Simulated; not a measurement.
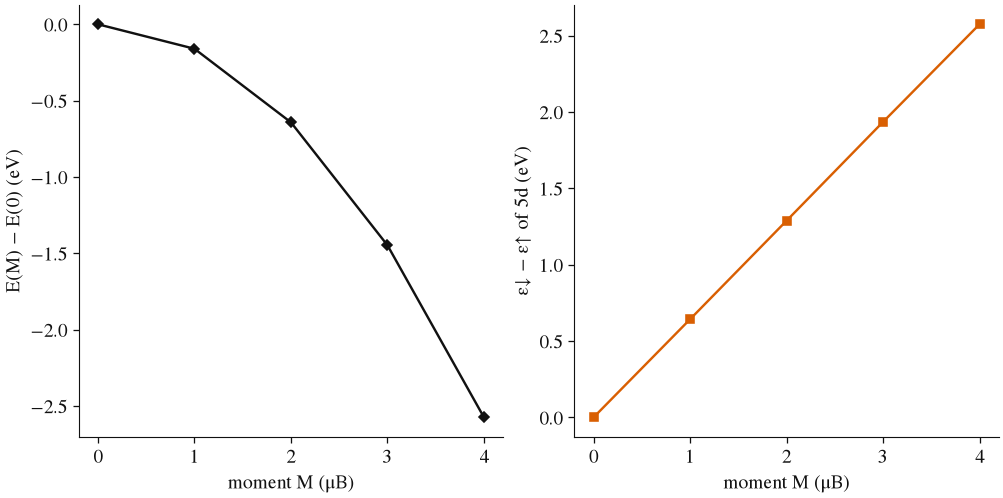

For W⁺ in [Xe] 4f14 5d4 6s1, the spin moment of the 5d shell is fixed at a series of values. Theory: scalar-relativistic Kohn-Sham, PBE, spin-polarised, spherical densities, finite nucleus (computed with the in-house radial solver). The plot shows the energy and the exchange splitting.

What is the spin-polarisation energy, and which exchange integral follows?

The energy falls with the moment, to −2.58 eV at M = 4 μB, the largest moment run, in line with Hund's first rule (at fractional spins the functional's fractional-spin error adds to the fall). A fit E = −I M²/4 gives an exchange integral I of about 0.64 eV, and the exchange splitting grows nearly in proportion to M, to 2.57 eV (0.64 eV per μB).

Run times: 5 timed runs behind this took 0.29 to 0.3 s of wall time each (median 0.3 s), on one thread (processor not recorded).
